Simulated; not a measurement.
# CaICl: properties of a relaxed candidate, part 2 of 2

Aim: for this structure of CaICl, see how the gap depends on the functional.

DFT PBE, scalar-relativistic, plane waves, PAW. The steps go on from the part before.

## 3. The same geometry with LDA

input.yaml

```yaml
crystal:
  lattice:
    - [4.1661711045, -3.3e-09, 0.0]
    - [-2.0830855494, 3.6080100147, 0.0]
    - [0.0, 0.0, 30.44784064]
  atoms:
    - { symbol: Ca, position: [0.0, 0.0, 0.3039852271] }
    - { symbol: I, position: [0.3333333333, 0.6666666667, 0.2368399706] }
    - { symbol: Cl, position: [0.3333333333, 0.6666666667, 0.3532283499] }
  periodic: [true, true, false]
basis:
  ecutwfc: 420
kpoints:
  mp_grid: { grid: [6, 6, 1] }
  band_path:
    path:
      - [0.0, 0.0, 0.0]
      - [0.5, 0.0, 0.0]
      - [0.33333333, 0.33333333, 0.0]
      - [0.0, 0.0, 0.0]
    npoints: 14
hamiltonian:
  xc: lda
scf:
  occupations: { method: gaussian, width: 0.02 }
  n_extra_bands: 7
output:
  forces: true
  stress: true
  eigenvalues: true
  populations: true
  dos: { projected: true, de: 0.02, nscf_kmesh: { grid: [9, 9, 1] } }
  bader: true
  write_density: true
  write_potential: true
  elf: true
  volumetric_format: npy
```

Launch:

```
$ dft run input.yaml --threads 1 --pin off --max-ram 2048MiB --backend cpu --events-out ev --progress --plain --runs-dir out
```

Log:

```text
Warning: RAYON_NUM_THREADS=1 ignored (pool sized by the plan → 1); use --threads N
scf.n_extra_bands = 7 over 17 filled bands (N_el = 34.0): the run solves 24 bands
Engine: dft, aarch64-unknown-linux-gnu
Pseudopotentials: kind: paw
Pseudopotential: Ca, paw, valence charge 10, recommended cutoff 420 eV (normal), Ca.paw
Pseudopotential: I, paw, valence charge 17, recommended cutoff 420 eV (normal), I.paw
Pseudopotential: Cl, paw, valence charge 7, recommended cutoff 420 eV (normal), Cl.paw
Functional definition: SPW92
  exchange = slater_x
  correlation = pw_c
Crystal: 3 atoms, lattice volume = 457.679 Å³
Basis set: ecut = 420 eV, 8831 PW (Γ)
Bands: 24, of which v1, the nominal top of the filled ones, is band 17 counted from 1 (16 counted from 0)
Symmetry: 6 space group operations
Space group: P3m1 (ITA 156), of the structure as read, at distance tolerance 7.7e-5 Å
k-points: 7 of 36 (time reversal used)
Non-local potential: Ca, projectors of the file, l = 0: 3, l = 1: 2, l = 2: 2
Non-local potential: I, projectors of the file, l = 0: 2, l = 1: 2, l = 2: 2, l = 3: 2
Non-local potential: Cl, projectors of the file, l = 0: 2, l = 1: 2, l = 2: 2
PAW form: soft (Blöchl's): semilocal exchange-correlation on the pseudo side does not see the compensation charge
PAW frozen core: Ca, regenerated for the run's functional, and the local potential with it (the file was generated under x = pbe(κ = 0.804, μ = 0.2195149727645171), c = pbe(β = 0.06672455060314922))
PAW frozen core: I, regenerated for the run's functional, and the local potential with it (the file was generated under x = pbe(κ = 0.804, μ = 0.2195149727645171), c = pbe(β = 0.06672455060314922))
PAW frozen core: Cl, regenerated for the run's functional, and the local potential with it (the file was generated under x = pbe(κ = 0.804, μ = 0.2195149727645171), c = pbe(β = 0.06672455060314922))
PAW one-centre angular grid: Ca, 110 points (default); XC on 64 Gauss nodes
PAW one-centre angular grid: I, 590 points (default); XC on 64 Gauss nodes
PAW one-centre angular grid: Cl, 110 points (default); XC on 64 Gauss nodes
Initial density: superposition of atomic densities (neutral atoms: chi_scale 0, normalization atom), corrected by the library's trained network
Initial wavefunctions: pseudopotential atomic-orbital guess
Functional: x = slater, c = lda
SCF iter   1: F=—  HF=-10178.029551 eV  |F-HF|=—  |Δ(HF+E_count)|=         —  Δρ=2.49e-3  dr2=4.97e-2  ethr=1.77e-3  ⟨swp⟩=20.7  Hψ=1886  notcnv=0
preconditioner: auto → Resta (q_TF=auto, 1.769 Å⁻¹)  ε∞=1.6  [insulator: Δε(μ)=2.734 eV  Ē_g=8.300 eV  σ=0.020 eV  W_gap=1.00  n_scr=34 (ndim 8)  ℏωp=6.5 eV  f_vac=0.762  D(μ)=0.00/eV (n_scr^D=0)  ε∞_Penn≈1.6  vacuum switching on, ρ_ref=5.0e-3 e/Å³]
SCF iter   2: F=—  HF=-10178.021164 eV  |F-HF|=—  |Δ(HF+E_count)|=   8.39e-3  Δρ=1.36e-3  dr2=1.22e-2  ethr=1.46e-4  ⟨swp⟩=4.1  Hψ=383  notcnv=0  defer=9
SCF iter   3: F=—  HF=-10178.019373 eV  |F-HF|=—  |Δ(HF+E_count)|=   1.79e-3  Δρ=7.16e-4  dr2=2.54e-3  ethr=3.59e-5  ⟨swp⟩=3.9  Hψ=289  notcnv=0  defer=9
SCF iter   4: F=—  HF=-10178.019384 eV  |F-HF|=—  |Δ(HF+E_count)|=   1.15e-5  Δρ=3.61e-4  dr2=8.22e-4  ethr=7.48e-6  ⟨swp⟩=3.0  Hψ=290  notcnv=0  defer=9
SCF iter   5: F=—  HF=-10178.019352 eV  |F-HF|=—  |Δ(HF+E_count)|=   3.21e-5  Δρ=9.09e-5  dr2=5.22e-5  ethr=2.42e-6  ⟨swp⟩=2.1  Hψ=227  notcnv=0  defer=9
SCF iter   6: F=—  HF=-10178.019259 eV  |F-HF|=—  |Δ(HF+E_count)|=   9.30e-5  Δρ=2.09e-5  dr2=1.75e-6  ethr=1.54e-7  ⟨swp⟩=3.1  Hψ=336  notcnv=0  defer=9
SCF iter   7: F=—  HF=-10178.019260 eV  |F-HF|=—  |Δ(HF+E_count)|=   7.43e-7  Δρ=5.83e-6  dr2=1.45e-7  ethr=5.14e-9  ⟨swp⟩=2.7  Hψ=314  notcnv=0  defer=9
SCF iter   8: F=-10178.019260 eV  HF=-10178.019260 eV  |F-HF|=1.82e-8  |Δ(HF+E_count)|=   2.01e-7  Δρ=2.18e-6  dr2=2.67e-8  ethr=2.94e-10  ⟨swp⟩=24.6  Hψ=1628  notcnv=0
SCF 1 converged in 8 iterations: F = -10178.019260 eV  dr2 = 2.67e-8
NSCF: frozen V_eff on 43 k-points
NSCF: frozen V_eff on 12 k-points
WARN: The output density's exchange-correlation potential varies sharply where the density is thin. Do not read a vacuum level from v_tot or v_xc, or from such a field of the output density. On a cell that repeats whose density bears no net charge and no dipole along the vacuum's axis use v_es (v_loc + v_h of the components); under efield.dipole_correction with no amplitude use v_es + v_field, which holds any external_charges[].barrier, or the levels of the report's work_function block, which leave it out; under a non-zero efield.amplitude the vacuum is tilted and has no level; on a cell that repeats and bears such a dipole with no correction it is tilted too, and efield.dipole_correction with no amplitude gives each side of its ramp a level where efield: is served; in a cell that repeats whose density bears a net charge (total_charge, or a fill off its count) it is curved and has none; of a slab under crystal.periodic whose density bears no net charge use v_es, which has a level on each side, short of where the two are joined; of another it falls or rises all the way out and has none; of a slab beside external_charges read slab_vacuum_level instead, which it has where they leave it neutral. The grid or the basis barely resolves most such structure, and the values can differ between equally converged runs; as a rule a tighter scf.convergence.dr2_threshold does not remove it. Where the density itself ripples (under the LDA too) a higher basis.ecutwfc lessens it. The files hold the spikes' plane waves up to the density's cutoff. Files: v_tot_of_output_density and the like, and their columns of v_z.tsv (output.write_potential); v_xc_of_output_density and the like, and their columns of v_comp_z.tsv (output.write_potential_components). Measured: with its Gaussian average of σ = 0.25 Å subtracted twice, the exchange-correlation potential is over 0.1 eV at 29 of the grid points where the equally averaged density (valence and model cores) is under 1e-3 e/Å³, and 0.165 eV at the most among them, at an averaged density of 1.3e-5 e/Å³. The input density's (outcome.potential() and, of a run that writes arrays, v_tot and v_xc) is over 0.1 eV, so measured, at 28 points of its own thin density, 0.163 eV at the most. See output.write_potential in the manual, Limitations
SCF converged after 8 iterations
Free energy (F): -10178.019260 eV
Harris-Foulkes:  -10178.019260 eV  (|F-HF|=1.82e-8)
Internal energy: -10178.019260 eV  (E = F + TS)
E sigma→0 (E₀):  -10178.019260 eV
Fermi energy:    -5.169621 eV
--- Per-component energies (eV) ---
  E_band       = -938.578273
  E_kinetic    = 627.170149
  E_local      = -43908.697184  (includes V_loc(G=0)·N_el)
  E_nonlocal   = 11.406594
  E_hartree    = 21617.726833
  E_xc         = -368.150711
  E_vxc        = -419.762007  (∫ρ·V_xc dr)
  E_paw        = -6101.565215  (= ΣΔE_a)
  E_vpaw       = -484.141978  (= ΣTr[D̂ρ^β])
  E_aug_tail   = 0.000156  (compensation charges beyond the density's cutoff)
  E_ewald      = 17942.835245
  E_core_change = 1.254873  (= ΣΔE_core)
  E_smearing   = -0.000000  (= −TS)
  E_closure    = -0.000000  (closes the sum)
  Σ components = -10178.019260   (vs F -10178.019260, Δ=0.00e0)
--- Forces (eV/Å), atoms counted from 1 ---
  atom   1  Ca     0.00000000    -0.00000000    -0.02063846
  atom   2  I      0.00000000    -0.00000000     0.38977717
  atom   3  Cl    -0.00000000    -0.00000000    -0.36880949
  max |Σ_I F_I| component: 3.29e-4 eV/Å
--- 2D stress c σ (N/m, compression-positive) ---
       -1.863148      -0.000000       0.000000
       -0.000000      -1.863148       0.000000
        0.000000       0.000000       0.000000
  P = ½ c Tr σ = -1.8631 N/m
--- Band table (eV; the first three rows and the last of 7) ---
  k-point 0: bands = ["-49.9159", "-49.9159", "-49.9126", "-49.9126", "-49.9114", "-46.4485", "-27.6874", "-27.6874", "-27.6825", "-20.9070", "-18.0011", "-9.8920", "-9.0570", "-9.0570", "-7.7121", "-6.6149", "-6.6149", "-3.1789", "-2.4941", "-2.0985 (-2.0985°)", "-2.0985 (-2.0985°)", "-1.8032", "-1.8032", "-1.1303"]
  k-point 1: bands = ["-49.9160", "-49.9158", "-49.9126", "-49.9125", "-49.9113", "-46.4473", "-27.7106", "-27.6917", "-27.6753", "-20.8730", "-17.9130", "-9.7803", "-9.3441", "-9.0915", "-7.6325", "-7.3887", "-6.7781", "-3.0958", "-2.3641", "-1.9821", "-1.9551", "-1.7528 (-1.7527°)", "-1.5671", "-0.3099"]
  k-point 2: bands = ["-49.9161", "-49.9156", "-49.9127", "-49.9124", "-49.9111", "-46.4448", "-27.7546", "-27.7004", "-27.6625", "-20.8061", "-17.7226", "-9.8567", "-9.5232", "-9.1626", "-8.5162", "-7.4719", "-7.0615", "-3.5681", "-2.0085", "-1.6320", "-1.4995", "-1.1837", "-0.8381", "-0.0788"]
  k-point 6: bands = ["-49.9158", "-49.9156", "-49.9125", "-49.9125", "-49.9109", "-46.4429", "-27.7617", "-27.7324", "-27.6530", "-20.7573", "-17.5681", "-9.7372", "-9.6840", "-9.3745", "-8.4907", "-8.3370", "-7.3560", "-3.2517", "-1.9807", "-1.3448", "-1.1781", "-1.0735", "-0.0889", "0.3392"]
  ° read free of the cell's end (the report's vacuum.weakly_bound_levels)
--- Löwdin populations: 3 sites ---
  site symbol       q [e]
     0     Ca      8.4304
     1      I     17.5650
     2     Cl      7.6737
  spilling = 0.009733 (of n_electrons = 34.000000)
--- Bader charges: 3 sites ---
  site symbol  charge [e]  shift [e]
     0     Ca      1.4685     0.0001
     1      I     -0.6838     0.0000
     2     Cl     -0.7847     0.0001
  estimated error of the sums over rays = 5.1e-4 e
```

Wall time 98 s (1 thread of Arm Neoverse N1, shared host); peak memory 0.6 GiB.

Site by site:

```
atom  Löwdin electrons  Bader charge (e)  Bader volume (Å³)
 Ca1              8.43             +1.47               15.5
  I2             17.56             -0.68               49.9
 Cl3              7.67             -0.78               37.2
```

The Löwdin counts miss 0.33 of the 34 electrons, which the atomic orbitals do not span, so they are no charges.

bands.tsv at the labelled points (eV, zero at the valence-band top; the bands nearest the gap):

```tsv
point	band 14	band 15	band 16	band 17	band 18	band 19	band 20	band 21
Γ	-2.44	-1.10	0.00	0.00	3.44	4.12	4.52	4.52
M	-2.58	-2.36	-0.77	-0.57	2.89	4.88	5.15	5.27
K	-2.76	-1.88	-1.72	-0.74	3.36	4.63	5.27	5.44
Γ	-2.44	-1.10	0.00	0.00	3.44	4.12	4.52	4.52
```

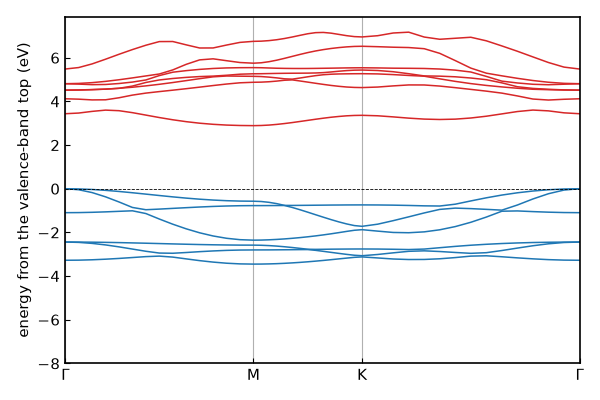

Bands along the path; filled bands blue, empty bands red. Deeper bands lie below the window drawn.

States per cell in windows of 1 eV, from dos.tsv and pdos.tsv (zero at the valence-band top):

```
from  to  total  I 5p  Cl 3p
  -3  -2   4.81  0.98   3.62
  -2  -1   1.59  1.37   0.13
  -1   0   3.56  3.08   0.32
   0   1   0.00  0.00   0.00
   1   2   0.00  0.00   0.00
   2   3   0.20  0.00   0.00
   3   4   1.80  0.06   0.04
   4   5   3.89  0.09   0.03
```

The solved bands begin to run out at 5.5 eV, so nothing above is shown.

Below -3 eV lie 24 or so more states.

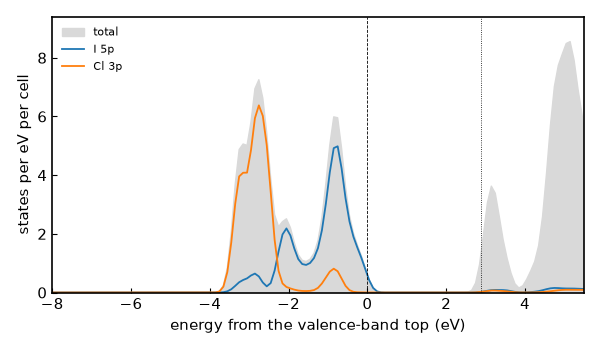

Total and projected density of states, smoothed over about 0.40 eV. The dotted line marks the lowest empty level found on the path.

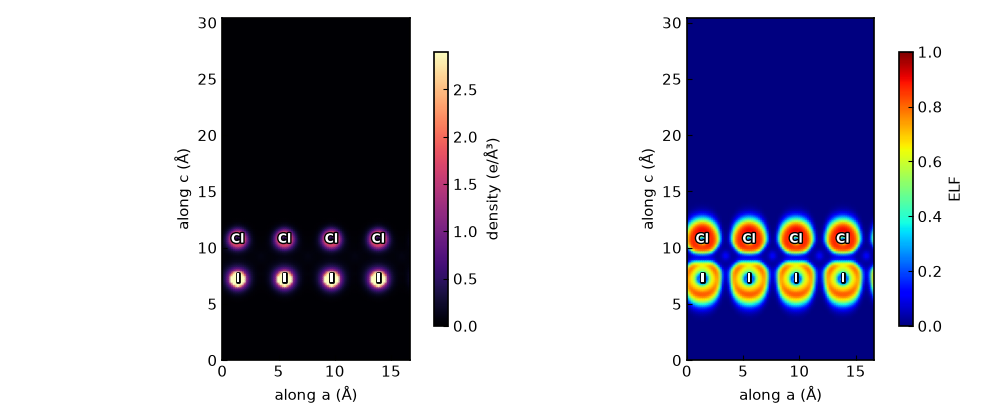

Density (left) and ELF (right) in a lattice plane of the grid's cell (edges 4.17 and 30.45 Å, at 0.667 of the third edge), which holds I and Cl. Only atoms in the plane are labelled; the density scale stops at 2.90 e/Å³. Both are smooth fields of the valence electrons: close to the nuclei they are not physical.

The highest ELF values outside the cores: 0.90 in the shell around Cl, 0.8 Å from Cl; 0.81 beside I, off the lines to its neighbours, 1.3 Å from I; 0.79 on the I–Ca line, 1.3 Å from I.

## 4. Comparison of the levels of theory

```
 level  gap (eV)  pressure (GPa)  CPU time  against the first
   PBE      3.08             n/a      96 s                × 1
r2SCAN      3.44             n/a   3.3 min              × 2.1
   LDA      2.89             n/a      98 s                × 1
```

All at the geometry relaxed with the first.

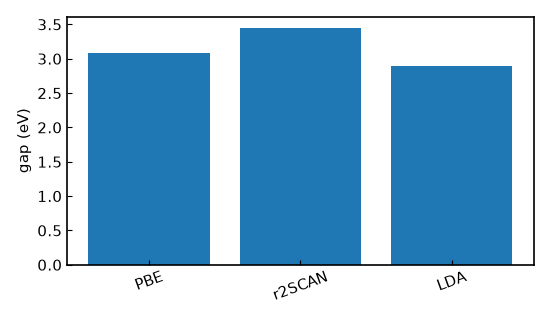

The gap at each level.

## 5. Results

This closing draws on all 2 parts.

| quantity | value |
| --- | --- |
| gap (r2SCAN) | 3.44 eV, indirect on the path |
| Bader charges (r2SCAN) | Ca +1.56, I -0.74, Cl -0.82 e |
| gap (LDA) | 2.89 eV, indirect on the path |
| Bader charges (LDA) | Ca +1.47, I -0.68, Cl -0.78 e |

In words: The gap runs from 2.89 eV with LDA to 3.44 eV with r2SCAN. r2SCAN cost 2.1 times the CPU time of PBE on a shared host. Spin-orbit coupling is left out, which matters for the bands of I.
